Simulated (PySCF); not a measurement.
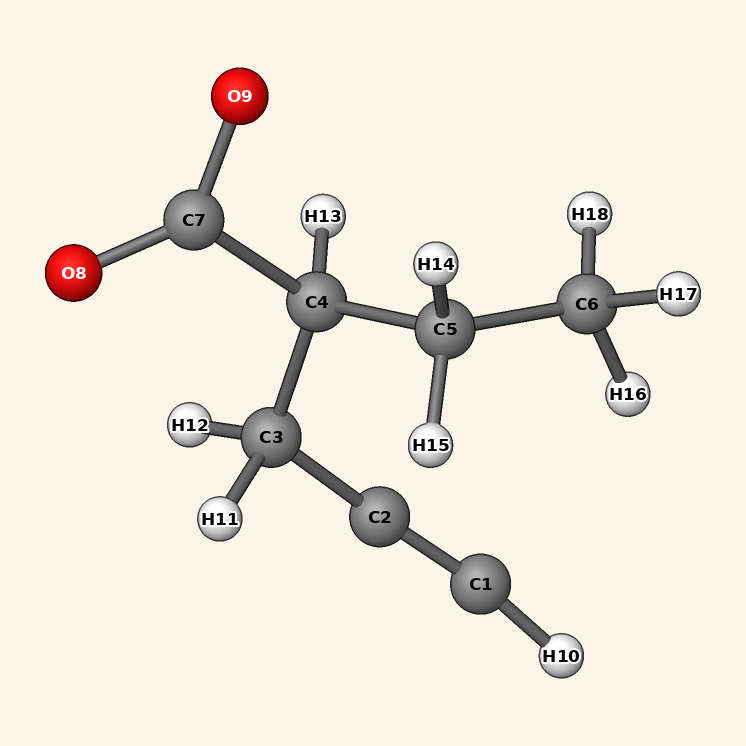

The questions are on isotropic NMR shieldings of the H atoms. The species has charge −1 and is a spin singlet. Geometry: a frame of a GFN2-xTB molecular-dynamics simulation, not a minimum. Method: GIAO PBE0/pcSseg-1 NMR shielding, non-relativistic, gas phase (PySCF 2.14.0).

List the isotropic NMR shieldings of the H atoms.

```tsv
atom	σ (ppm)
H10	30.87
H11	28.28
H12	29.47
H13	30.14
H14	29.17
H15	29.66
H16	28.74
H17	30.79
H18	31.87
```

Timing: the PBE0/pcSseg-1 NMR shielding run behind this (18 atoms in its input) took 80 s (wall time) on one thread (processor not recorded).
